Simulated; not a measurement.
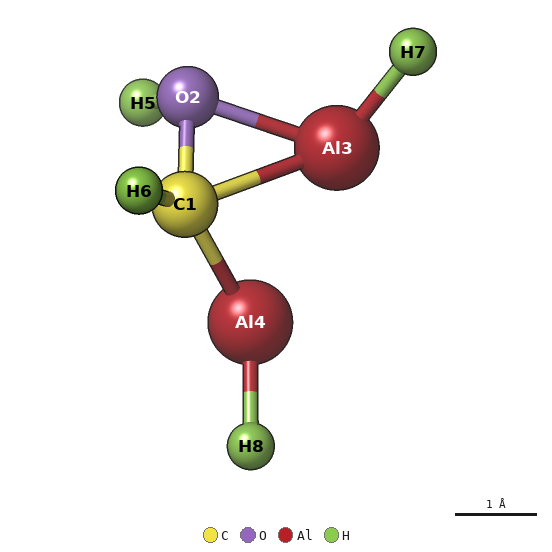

The geometry was computed by an optimisation with PBE-D4/def2-SVP. No frequency run is at hand to confirm it as a minimum.

Give these bond angles: O2–C1–Al3, O2–C1–Al4, O2–C1–H6, Al3–C1–Al4, Al3–C1–H6, Al4–C1–H6, C1–O2–Al3, C1–O2–H5, Al3–O2–H5, C1–Al3–O2, C1–Al3–H7, O2–Al3–H7, C1–Al4–H8.

```csv
angle,degrees
O2–C1–Al3,61.1
O2–C1–Al4,114.2
O2–C1–H6,106.6
Al3–C1–Al4,72.2
Al3–C1–H6,135.2
Al4–C1–H6,139.0
C1–O2–Al3,76.0
C1–O2–H5,108.9
Al3–O2–H5,119.4
C1–Al3–O2,42.9
C1–Al3–H7,129.9
O2–Al3–H7,108.1
C1–Al4–H8,126.3
```

Run time: the run behind this (8 atoms in its input) took 24 s (wall time) on 2 threads of Arm Neoverse V2. The host was shared, and the program was a development build.
